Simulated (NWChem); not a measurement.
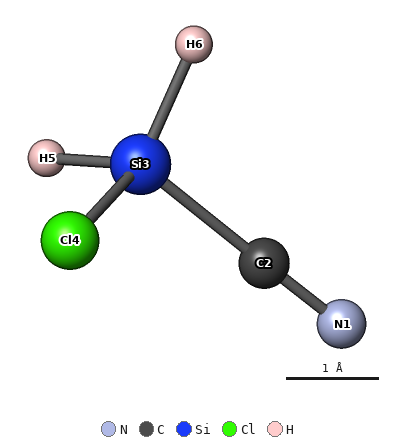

The structure (ball-and-stick view, seen at a tilt; atoms are numbered from 1 in the order of the input). Bond lengths as drawn: Cl–Si 2.03 Å, C–N 1.15 Å, C–Si 1.85 Å and H–Si 1.47 Å.

**Single-point calculation of CH$_{2}$ClNSi (charge +1)**

- system: CH$_{2}$ClNSi, charge +1, multiplicity 2
- method: HF/STO-3G, UHF (NWChem 7.3.0)

The run did not end well. The geometry is that of the parent species in another charge or spin state. The geometry comes from this level: PBE0-D4/def2-TZVP.

Input
```
start nw
memory stack 880 mb heap 220 mb global 1100 mb
charge 1
geometry units au noautosym nocenter noautoz
  N      1.35757925    -4.12281549     1.64670734
  C      0.77762230    -2.16846073     0.88514772
  Si    -0.09902165     0.98511423    -0.31596221
  Cl    -3.57309416     0.73396963    -1.94320537
  H      1.79883030     1.72437509    -2.21834950
  H     -0.18273652     2.72687480     1.85797873
end
basis spherical bse
  * library STO-3G
end
scf
  nopen 1
  uhf
  thresh 1e-08
  maxiter 80
  noprint "final vectors analysis"
end
task scf
```

Run as:
```bash
nwchem nw.nw > nw.out
```

Output
```
Northwest Computational Chemistry Package (NWChem) 7.3.0
             --------------------------------------------------------

           Job information
           ---------------

    nwchem branch   = 7.3.0
    use scalapack   = T
    input           = nw.nw
    prefix          = nw.
    data base       = ./nw.db
    status          = startup
    nproc           =        1

           Memory information
           ------------------

    heap     =     28835834 doubles =      220.0 Mbytes
    stack    =    115343359 doubles =      880.0 Mbytes
    global   =    144179200 doubles =     1100.0 Mbytes (distinct from heap & stack)
    total    =    288358393 doubles =     2200.0 Mbytes
    verify   = yes
    hardfail = no

           Directory information
           ---------------------

  0 permanent = .
  0 scratch   = .

                                NWChem Input Module
                                -------------------

                             Geometry "geometry" -> ""
                             -------------------------

 Output coordinates in a.u. (scale by  1.000000000 to convert to a.u.)

  No.       Tag          Charge          X              Y              Z
 ---- ---------------- ---------- -------------- -------------- --------------
    1 N                    7.0000     1.35757925    -4.12281549     1.64670734
    2 C                    6.0000     0.77762230    -2.16846073     0.88514772
    3 Si                  14.0000    -0.09902165     0.98511423    -0.31596221
    4 Cl                  17.0000    -3.57309416     0.73396963    -1.94320537
    5 H                    1.0000     1.79883030     1.72437509    -2.21834950
    6 H                    1.0000    -0.18273652     2.72687480     1.85797873

      Atomic Mass
      -----------

      N                 14.003070
      C                 12.000000
      Si                27.976930
      Cl                34.968850
      H                  1.007825

 Effective nuclear repulsion energy (a.u.)     175.8564385020

            Nuclear Dipole moment (a.u.)
            ----------------------------
        X                 Y               Z
 ---------------- ---------------- ----------------
   -46.3440214900   -11.1501399900   -20.9804953000

            XYZ format geometry
            -------------------
     6
 geometry
 N                     0.71840005    -2.18170016     0.87140006
 C                     0.41150003    -1.14750008     0.46840004
 Si                   -0.05240000     0.52130004    -0.16720001
 Cl                   -1.89080014     0.38840003    -1.02830007
 H                     0.95190007     0.91250007    -1.17390009
 H                    -0.09670001     1.44300011     0.98320007

 ==============================================================================
                                internuclear distances
 ------------------------------------------------------------------------------
       center one      |      center two      | atomic units |       a.u.
 ------------------------------------------------------------------------------
    2 C                |   1 N                |     2.17620  |     2.17620
    3 Si               |   2 C                |     3.48657  |     3.48657
    4 Cl               |   3 Si               |     3.84450  |     3.84450
    5 H                |   3 Si               |     2.78701  |     2.78701
    6 H                |   3 Si               |     2.78689  |     2.78689
 ------------------------------------------------------------------------------
                         number of included internuclear distances:          5
 ==============================================================================

 ==============================================================================
                                 internuclear angles
 ------------------------------------------------------------------------------
        center 1       |       center 2       |       center 3       |  degrees
 ------------------------------------------------------------------------------
    1 N                |   2 C                |   3 Si               |   179.01
    2 C                |   3 Si               |   4 Cl               |   108.30
    2 C                |   3 Si               |   5 H                |   107.69
    2 C                |   3 Si               |   6 H                |   107.71
    4 Cl               |   3 Si               |   5 H                |   110.11
    4 Cl               |   3 Si               |   6 H                |   110.11
    5 H                |   3 Si               |   6 H                |   112.78
 ------------------------------------------------------------------------------
                            number of included internuclear angles:          7
 ==============================================================================

 Summary of "ao basis" -> "" (spherical)
 ------------------------------------------------------------------------------
       Tag                 Description            Shells   Functions and Types
 ---------------- ------------------------------  ------  ---------------------
 *                           STO-3G                   on all atoms

                      Basis "ao basis" -> "ao basis" (spherical)
                      -----
  [basis functions not shown]

 Summary of "ao basis" -> "ao basis" (spherical)
 ------------------------------------------------------------------------------
       Tag                 Description            Shells   Functions and Types
 ---------------- ------------------------------  ------  ---------------------
 N                           STO-3G                  3        5   2s1p
 C                           STO-3G                  3        5   2s1p
 Si                          STO-3G                  5        9   3s2p
 Cl                          STO-3G                  5        9   3s2p
 H                           STO-3G                  1        1   1s

                                 NWChem SCF Module
                                 -----------------

  ao basis        = "ao basis"
  functions       =    30
  atoms           =     6
  alpha electrons =    23
  beta  electrons =    22
  charge          =   1.00
  wavefunction    = UHF
  input vectors   = atomic
  output vectors  = ./nw.movecs
  use symmetry    = F
  symmetry adapt  = F

 Summary of "ao basis" -> "ao basis" (spherical)
 ------------------------------------------------------------------------------
       Tag                 Description            Shells   Functions and Types
 ---------------- ------------------------------  ------  ---------------------
 N                           STO-3G                  3        5   2s1p
 C                           STO-3G                  3        5   2s1p
 Si                          STO-3G                  5        9   3s2p
 Cl                          STO-3G                  5        9   3s2p
 H                           STO-3G                  1        1   1s

 Forming initial guess at       0.0s

      Superposition of Atomic Density Guess
      -------------------------------------

 Sum of atomic energies:        -831.73013472

 Renormalizing density from      46.00 to     45

      Non-variational initial energy
      ------------------------------

 Total energy =    -820.810083
 1-e energy   =   -1473.416555
 2-e energy   =     476.750033
 HOMO         =      -0.513206
 LUMO         =      -0.078320

 Starting SCF solution at       0.1s

 ----------------------------------------------
         Quadratically convergent UHF

 Convergence threshold     :          1.000E-08
 Maximum no. of iterations :           80
 Integral*density screening:          1.000E-10
 ----------------------------------------------

              iter       energy          gnorm     gmax       time
             ----- ------------------- --------- --------- --------
                 1     -831.9809271708  7.92D-01  2.54D-01      0.1
                 2     -832.1202254223  2.72D-01  8.00D-02      0.2
                 3     -832.1408961092  5.71D-02  3.58D-02      0.5
                 4     -832.1430481329  4.51D-03  1.66D-03      1.0
  ga_iter_lsolve: convergence stagnant ... aborting solve

 Disabled NR: increased maxiter to  90

                 5     -832.1430548358  3.00D-03  1.05D-03      1.4
                 6     -832.1430593704  1.69D-03  5.03D-04      1.5
                 7     -832.1430604191  9.82D-04  3.42D-04      1.6
                 8     -832.1430616269  1.91D-03  6.21D-04      1.7
                 9     -832.1441913404  8.96D-02  3.41D-02      2.4
                10     -832.1441930151  9.14D-02  3.49D-02      3.3
                11     -832.1498688233  1.17D-01  4.06D-02      3.5
                12     -832.1579714467  1.08D-01  4.66D-02      3.7
                13     -832.1678653430  6.59D-02  2.57D-02      3.8
                14     -832.1688923196  3.86D-02  1.11D-02      3.9
                15     -832.1692882212  1.49D-02  6.44D-03      3.9
                16     -832.1694525090  1.13D-02  3.69D-03      4.0
                17     -832.1694995751  1.01D-02  3.52D-03      4.2
                18     -832.1695390612  7.93D-03  2.14D-03      4.3
                19     -832.1695783013  6.57D-03  2.51D-03      4.4
                20     -832.1696103435  8.06D-03  3.25D-03      4.5
                21     -832.1696409424  9.48D-03  4.00D-03      4.6
                22     -832.1696722990  6.59D-03  1.80D-03      4.7
                23     -832.1697044037  7.44D-03  1.98D-03      4.9
                24     -832.1697191301  4.70D-03  1.36D-03      5.0
                25     -832.1697231184  3.73D-03  1.18D-03      5.0
                26     -832.1697272786  3.23D-03  6.46D-04      5.2
                27     -832.1697297143  2.65D-03  9.57D-04      5.3
                28     -832.1697320477  2.90D-03  6.75D-04      5.4
                29     -832.1697349756  2.36D-03  6.54D-04      5.5
                30     -832.1697364767  2.45D-03  9.25D-04      5.6
                31     -832.1697385607  2.13D-03  7.44D-04      5.7
                32     -832.1697410639  3.44D-03  1.39D-03      5.9
                33     -832.1697434158  3.75D-03  1.16D-03      6.0
                34     -832.1697547940  1.07D-02  4.63D-03      6.1
                35     -832.1697923839  1.09D-02  2.66D-03      6.3
                36     -832.1698070872  1.06D-02  2.17D-03      6.5
                37     -832.1698363526  6.78D-03  3.13D-03      6.6
                38     -832.1698593392  5.69D-03  1.49D-03      6.7
                39     -832.1698657823  2.06D-03  8.81D-04      6.8
                40     -832.1698674914  1.78D-03  4.74D-04      7.0
                41     -832.1698685448  1.31D-03  4.58D-04      7.1
                42     -832.1698694342  1.36D-03  4.67D-04      7.2
                43     -832.1698699981  9.66D-04  4.94D-04      7.3
                44     -832.1698705738  1.31D-03  3.84D-04      7.4
                45     -832.1698713107  1.28D-03  5.87D-04      7.5
                46     -832.1698726394  2.26D-03  8.02D-04      7.7
                47     -832.1698744057  1.57D-03  5.31D-04      7.8
                48     -832.1698751172  7.77D-04  3.41D-04      7.9
                49     -832.1698752526  3.85D-04  1.20D-04      8.0
                50     -832.1698753192  3.00D-04  9.10D-05      8.1
                51     -832.1698753320  1.35D-04  3.98D-05      8.1
                52     -832.1698753348  5.53D-05  2.08D-05      8.2
                53     -832.1698753367  7.82D-05  2.63D-05      8.4
                54     -832.1698753391  8.87D-05  2.51D-05      8.5
                55     -832.1698753476  1.81D-04  7.17D-05      8.6
                56     -832.1698753634  1.59D-04  3.79D-05      8.7
                57     -832.1698753741  1.19D-04  3.39D-05      8.9
                58     -832.1698753770  7.19D-05  2.26D-05      8.9
                59     -832.1698753783  3.89D-05  1.62D-05      9.0
                60     -832.1698753789  5.73D-05  2.52D-05      9.1
                61     -832.1698753794  6.17D-05  2.67D-05      9.3
                62     -832.1698753809  1.13D-04  6.06D-05      9.4
                63     -832.1698753824  1.49D-04  7.96D-05      9.5
                64     -832.1698753837  1.33D-04  6.79D-05      9.7
                65     -832.1698753854  1.33D-04  7.25D-05      9.8
                66     -832.1698753865  6.12D-05  2.86D-05      9.9
                67     -832.1698753869  5.14D-05  2.39D-05     10.1
                68     -832.1698753871  1.45D-05  3.31D-06     10.1
                69     -832.1698753872  1.27D-05  6.70D-06     10.2
                70     -832.1698753872  8.65D-06  4.32D-06     10.4
                71     -832.1698753872  1.53D-05  8.21D-06     10.5
                72     -832.1698753872  2.74D-05  1.52D-05     10.7
                73     -832.1698753873  2.40D-05  1.27D-05     10.9
                74     -832.1698753873  1.72D-05  8.37D-06     11.0
                75     -832.1698753873  1.30D-05  7.06D-06     11.1
                76     -832.1698753873  6.36D-06  3.35D-06     11.3
                77     -832.1698753873  1.96D-06  6.75D-07     11.4
                78     -832.1698753873  4.31D-06  2.22D-06     11.5
                79     -832.1698753874  3.75D-06  1.73D-06     11.8
                80     -832.1698753874  2.67D-06  9.05D-07     12.0
                81     -832.1698753874  3.21D-06  1.14D-06     12.1
                82     -832.1698753874  3.98D-06  1.19D-06     12.3
                83     -832.1698753874  2.12D-06  5.80D-07     12.5
                84     -832.1698753874  1.25D-06  3.75D-07     12.6
                85     -832.1698753874  4.63D-07  1.69D-07     12.6
                86     -832.1698753874  3.35D-07  8.19D-08     12.9
                87     -832.1698753874  2.39D-07  7.31D-08     13.0
                88     -832.1698753874  2.53D-07  6.29D-08     13.3
                89     -832.1698753874  2.15D-07  7.09D-08     13.5
                90     -832.1698753874  4.26D-07  1.17D-07     13.8

      Calculation failed to converge
      ------------------------------

       Final UHF  results
       ------------------

         Total SCF energy =   -832.169875387367
      One electron energy =  -1487.908259293374
      Two electron energy =    479.881945404036
 Nuclear repulsion energy =    175.856438501971

                       Sz =      0.5000
                 Sz(Sz+1) =      0.7500
                      S^2 =      0.8007

        Time for solution =     13.7s

          Final alpha eigenvalues
          -----------------------

              1
    1 -104.2395
    2  -68.3818
    3  -15.5697
    4  -11.2210
    5  -10.9017
    6   -8.3591
    7   -8.3406
    8   -8.3348
    9   -6.3517
   10   -4.3783
   11   -4.3756
   12   -4.3748
   13   -1.4721
   14   -1.3418
   15   -1.0209
   16   -0.9078
   17   -0.8670
   18   -0.8451
   19   -0.7726
   20   -0.7362
   21   -0.6347
   22   -0.6096
   23   -0.6029
   24   -0.0079
   25    0.1400
   26    0.1641
   27    0.1977
   28    0.2821
   29    0.3181
   30    1.0551

          Final beta eigenvalues
          ----------------------

              1
    1 -104.2316
    2  -68.3829
    3  -15.5777
    4  -11.2119
    5  -10.8908
    6   -8.3351
    7   -8.3303
    8   -8.3174
    9   -6.3537
   10   -4.3801
   11   -4.3779
   12   -4.3771
   13   -1.3662
   14   -1.3554
   15   -1.0033
   16   -0.8399
   17   -0.8144
   18   -0.7505
   19   -0.7344
   20   -0.6484
   21   -0.6152
   22   -0.6105
   23   -0.3355
   24   -0.0044
   25    0.1346
   26    0.1661
   27    0.2057
   28    0.2911
   29    0.3296
   30    1.0550

 center of mass
 --------------
 x =  -1.07456020 y =  -0.28627625 z =  -0.47792017

 moments of inertia (a.u.)
 ------------------
         513.341441698057         218.405833639910        -232.158057391190
         218.405833639910         547.917823922764         187.877833465169
        -232.158057391190         187.877833465169         721.515460492169

  Mulliken analysis of the total density
  --------------------------------------

    Atom       Charge   Shell Charges
 -----------   ------   -------------------------------------------------------
    1 N    7     7.08   2.00  1.78  3.30
    2 C    6     6.14   1.99  1.16  2.99
    3 Si  14    13.11   2.00  1.99  5.89  1.19  2.04
    4 Cl  17    16.68   2.00  2.00  5.98  2.00  4.71
    5 H    1     1.00   1.00
    6 H    1     1.00   1.00

  Mulliken analysis of the alpha density
  --------------------------------------

    Atom       Charge   Shell Charges
 -----------   ------   -------------------------------------------------------
    1 N    7     3.36   1.00  0.88  1.49
    2 C    6     3.26   1.00  0.60  1.66
    3 Si  14     6.49   1.00  0.99  2.94  0.58  0.97
    4 Cl  17     8.83   1.00  1.00  3.00  1.00  2.83
    5 H    1     0.53   0.53
    6 H    1     0.53   0.53

   Mulliken analysis of the beta density
   -------------------------------------

    Atom       Charge   Shell Charges
 -----------   ------   -------------------------------------------------------
    1 N    7     3.71   1.00  0.90  1.82
    2 C    6     2.88   1.00  0.56  1.33
    3 Si  14     6.62   1.00  0.99  2.95  0.61  1.07
    4 Cl  17     7.85   1.00  1.00  2.99  0.99  1.87
    5 H    1     0.46   0.46
    6 H    1     0.47   0.47

   Mulliken analysis of the spin density
   -------------------------------------

    Atom       Charge   Shell Charges
 -----------   ------   -------------------------------------------------------
    1 N    7    -0.35  -0.00 -0.02 -0.33
    2 C    6     0.37   0.00  0.04  0.33
    3 Si  14    -0.13  -0.00 -0.00 -0.00 -0.03 -0.10
    4 Cl  17     0.98   0.00  0.00  0.01  0.01  0.96
    5 H    1     0.07   0.07
    6 H    1     0.07   0.07

       Multipole analysis of the density wrt the origin
       ------------------------------------------------

     L   x y z        total         alpha         beta         nuclear
     -   - - -        -----         -----         ----         -------
     0   0 0 0      1.000000    -23.000000    -22.000000     46.000000

     1   1 0 0     -1.701279     24.081122     20.561621    -46.344021
     1   0 1 0      1.765779      5.710063      7.205856    -11.150140
     1   0 0 1     -1.286627     10.899123      8.794745    -20.980495

     2   2 0 0    -18.886084   -134.484799   -121.376103    236.974818
     2   1 1 0      0.044764     46.941923     45.744976    -92.642134
     2   1 0 1      1.581243    -68.925602    -63.415181    133.922026
     2   0 2 0    -26.270410   -102.169825   -104.450880    180.350295
     2   0 1 1      1.006965     43.420518     43.989118    -86.402671
     2   0 0 2    -21.516424    -62.160894    -57.001574     97.646044

 ------------------------------------------------------------------------
 scf energy failed                                                                                  0
 ------------------------------------------------------------------------
 ------------------------------------------------------------------------
  current input line :
    22: task scf
 ------------------------------------------------------------------------
 ------------------------------------------------------------------------
 This type of error is most commonly associated with calculations not reaching convergence criteria
 ------------------------------------------------------------------------

0:scf energy failed:Received an Error in Communication
  Errorcode: -1
```

What the run reported

- outcome: not converged
- basis functions: 30
- hardware: 1 thread of Intel Xeon (Sapphire Rapids), 32 GiB of memory available, shared host
- wall time: 15 s
- peak memory: 0.098 GiB

The run did not converge. Its last values are not results. Notes on the run: scf energy failed.
